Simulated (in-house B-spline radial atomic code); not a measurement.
System: Am¹⁶⁺ (Z = 95, 79 electrons), configuration [Xe] 4f14 5d10 6s1 (high spin). The calculation used an in-house B-spline radial code at this level: scalar-relativistic (spin-free one-electron X2C) TPSS, spin-polarised, spherical fractional occupations, Fermi nucleus, basis-set limit. Radial functions and radii carry no picture-change correction.

Wanted: the number of electrons inside radius r (solid) and the radial density 4πr²ρ (dashed).

The count levels off at 79 electrons. Half of them lie within 0.275 bohr, 90 % within 0.791 bohr and 99 % within 1.28 bohr. The radial density has minima at 0.016, 0.071 and 0.20 bohr, where the count stands at 2.0, 10.9 and 30.2; these part the shells that the density resolves.

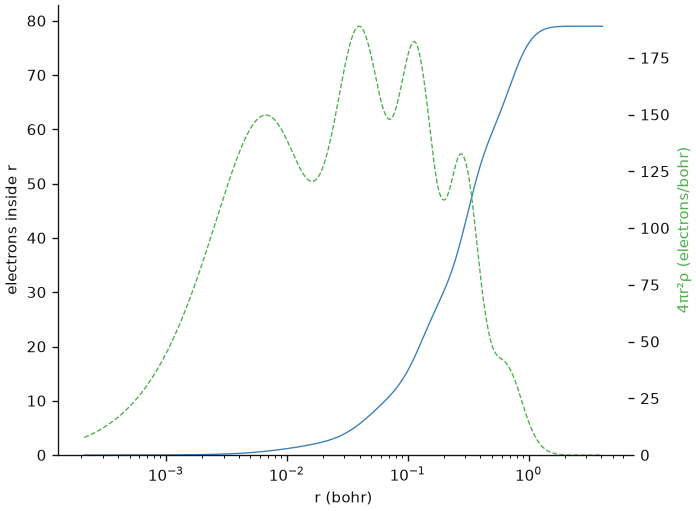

The calculation behind this took 0.66 s on one thread (processor not recorded).
